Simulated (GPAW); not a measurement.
# Nb chain with a C atom on top of one atom: one junction, four ways to compute it

The conductance of a Nb chain with a C atom on top of one atom at zero bias, for electrons of each energy, on one geometry (GPAW), by PBE and DZP basis; PBE and SZP basis; PBE and SZ basis; LDA and DZP basis. SZ, SZP and DZP are atomic-orbital bases of growing size. The atoms stand where they were built, without relaxation. Both spins are treated alike.

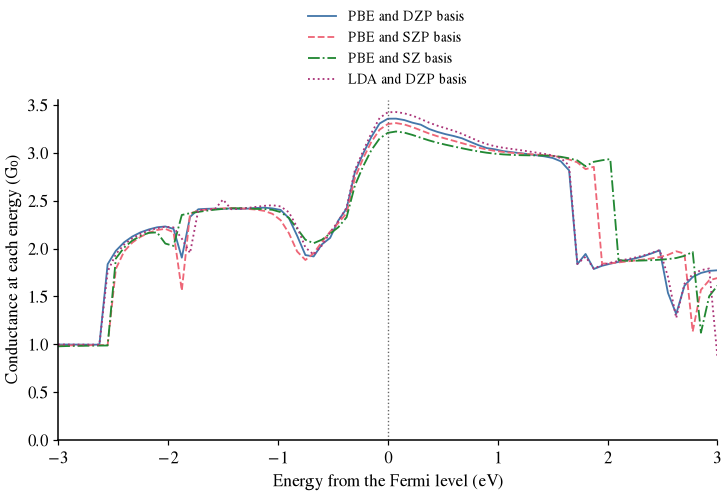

| run | conductance at the Fermi level (G₀ = 2e²/h) |
| --- | --- |
| PBE and DZP basis | 3.36 |
| PBE and SZP basis | 3.30 |
| PBE and SZ basis | 3.21 |
| LDA and DZP basis | 3.42 |

At the Fermi level the conductances lie within 7 % of each other. The largest difference from the first one anywhere in the window is 1.1 G₀. Peaks and dips narrower than the step between energies can be missed or misdrawn.

Measured cost of this study's runs, whether or not they are used above (GPAW, transmission, Nb15C, 16 atoms, k-mesh 1×1×2, transverse mesh 1×1), all on 1 thread of Arm Neoverse V1, shared host:

| level | basis | wall time |
| --- | --- | --- |
| PBE, LCAO | dzp | 5.2 min |
| PBE, LCAO | szp(dzp) | 2.7 min |
| PBE, LCAO | sz(dzp) | 1.9 min |
| LDA, LCAO | dzp | 4 min |
